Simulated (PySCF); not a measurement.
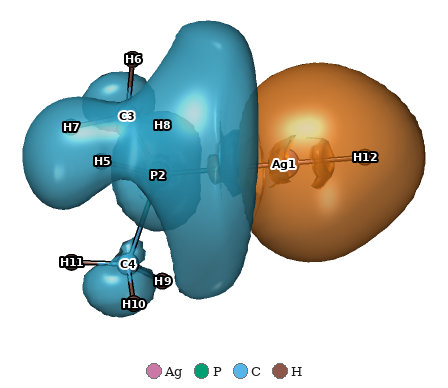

Ag(PMe2H)H (C₂H₈AgP). Unrelaxed difference density of S₃ less the ground state (TDA singlet states), ±0.006 e/Å³; light blue: gain, orange: loss.

PySCF calculation, CAM-B3LYP/def2-SVPD, gas phase; geometry: GFN2-xTB. Core potentials replace the inner electrons of Ag; spin–orbit coupling isn't included. No frequency check shows the geometry to be a minimum. GFN2-xTB bond lengths at metals and heavier atoms can be off by up to 0.1 Å and shapes distorted, which carries into these values.

Input

```python
import numpy as np
from pyscf import gto, scf, dft, tdscf
from pyscf.scf import atom_ks, atom_hf
from scipy.linalg import block_diag

def solve(mol, dm0=None, hcore=None):
    mf = (dft.UKS if mol.spin else dft.RKS)(mol, xc='camb3lyp')
    mf.grids.level = 3
    mf = mf.density_fit(auxbasis='def2-universal-jkfit')
    mf.conv_tol, mf.max_cycle = 1e-8, 80
    if hcore is not None:
        mf.get_hcore = lambda *args: hcore
    mf.kernel(dm0)
    if not mf.converged:
        mf = mf.newton().run(mf.mo_coeff, mf.mo_occ, max_cycle=30)
    assert mf.converged, 'SCF not converged'
    return mf

mol = gto.M(atom='''
Ag    -1.20801    -0.00024    -0.02793
P      1.19069    -0.00399     0.37180
C      2.16119    -1.41539    -0.26838
C      2.15575     1.42297    -0.26457
H      1.69271    -0.00534     1.67084
H      1.80661    -2.33489     0.19603
H      3.22372    -1.28770    -0.06139
H      2.00813    -1.49417    -1.34542
H      2.00239     1.50405    -1.34140
H      1.79765     2.33986     0.20230
H      3.21877     1.29880    -0.05792
H     -2.73566     0.00494    -0.32973
''', basis='def2-svpd', ecp={'Ag': 'def2-svpd'}, charge=0, spin=0, verbose=4)
mf = solve(mol)
td = mf.TDA()
td.nstates, td.singlet, td.conv_tol = 5, True, 1e-5
td.kernel()
td.analyze()
x, y = np.array([p[0] for p in td.xy]), np.array([p[1] + 0 * p[0] for p in td.xy])
f, mu = td.oscillator_strength(), td.transition_dipole()
nto = [td.get_nto(state=i + 1, verbose=4) for i in range(len(td.e))]
# spherically averaged free atoms, for the promolecule
atom_ks.AtomSphAverageRKS.init_guess_by_vsap = lambda self, mol=None: self.init_guess_by_minao(mol)  # core potentials
atm = atom_ks.get_atm_nrks(mol, xc='camb3lyp')
pro = block_diag(*[(atm[a[0]][2] * atm[a[0]][3]) @ atm[a[0]][2].T for a in mol._atom])
np.savez('result.npz', e=td.e, f=f, ok=td.converged, w=[n[0] for n in nto], nto=[n[1] for n in nto], x=x, y=y, c=mf.mo_coeff, occ=mf.mo_occ, eps=mf.mo_energy, pro=pro, mu=mu)
```

Launched as:

```sh
OMP_NUM_THREADS=1 python input.py
```

The run took 10 min on 1 thread of Intel(R) Xeon(R) Processor @ 2.70GHz, with other jobs on the host, peak memory 0.91 GiB.

Q: How does the charge move on excitation?

A: 0.77 e is displaced in all, of which about 0.5 e passes between atoms: Ag1 (0.28 e) and H12 (0.22 e) lose electrons and P2 (0.13 e) and H5 (0.11 e) gain them. The state: 5.88 eV (211 nm), f = 0.104 (bright), partly diffuse acceptor orbital; the leading pair carries 94 %; hole on Ag1 (68 %) and H12 (29 %), electron on Ag1 (40 %), P2 (15 %) and H5 (11 %) (atom shares of so diffuse an orbital are rough); their centroids lie 2.1 Å apart.
